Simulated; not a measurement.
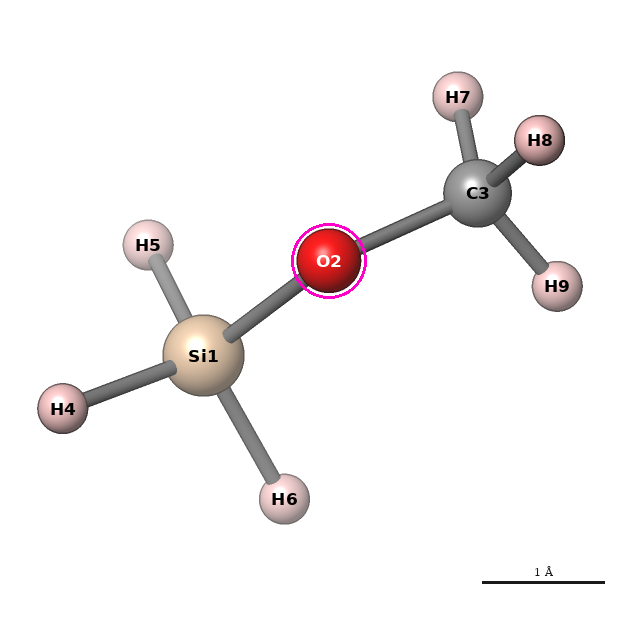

Orthographic view. Distant atoms are faded towards the background colour. The geometry was computed by an optimisation with PBE0-D4/def2-TZVP.

Q: Which atoms are bonded to the circled atom?

A: The circled atom is O2; it is bonded to Si1, C3.

Q: Which two atoms are farthest apart in space?

A: H4 and H8, 4.53 Å.

Q: Of Si1 and O2, which is nearer the viewer?

A: O2; the bond to Si1 points away from the viewer, so it looks shorter than its 1.64 Å.

Q: Which atom is farthest from the viewer?

A: H5, 1.3 Å behind the mean position.

Cost: the PBE0-D4/def2-TZVP relaxation behind this (9 atoms in its input) took 2.3 s of wall time on 8 threads of Arm Neoverse V2. The host was shared with other jobs. The program was a development build.
